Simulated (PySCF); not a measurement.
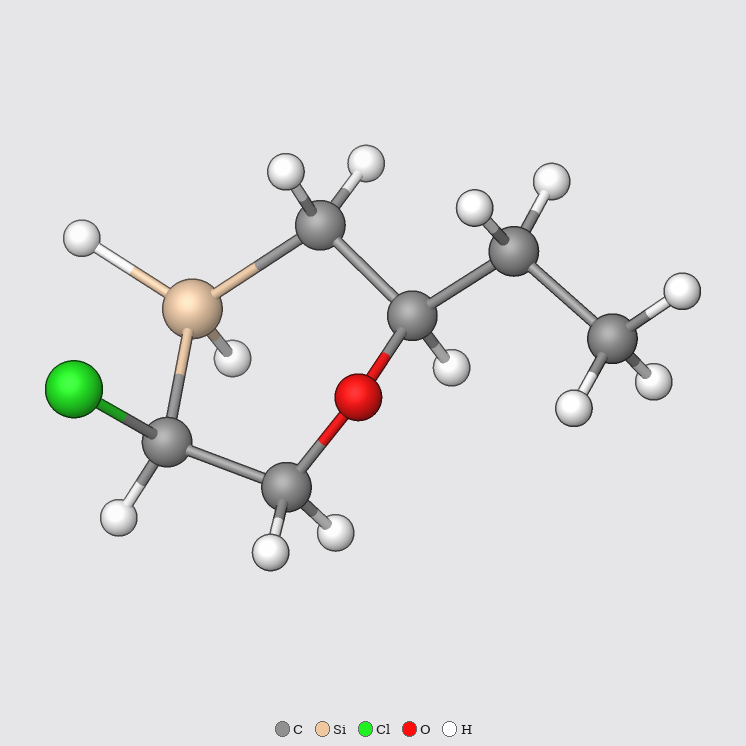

Computed geometry: GFN2-xTB optimisation. No frequency run is at hand to confirm it as a minimum. Properties computed with PBE0/pcSseg-1, gas phase (PySCF 2.14.0).

Predict the main results.

The species is C6H13ClOSi (`CC[C@@H]1C[SiH2][C@H](Cl)CO1`).
- dipole moment: 2.60 D
- HOMO energy (Kohn–Sham orbital): −7.50 eV
- LUMO energy (Kohn–Sham orbital): 0.49 eV
- HOMO–LUMO gap: 7.99 eV

The geometry is semi-empirical. Around Si such bond lengths and angles can be off by a tenth of an ångström or more and by several degrees, and values that hang on the shape move with them.

The PBE0/pcSseg-1 NMR shielding run behind this (22 atoms in its input) took 61 s of wall time on one thread of Arm Neoverse V2, with a peak memory of 1.1 GiB. The host was shared, so the time is rough.
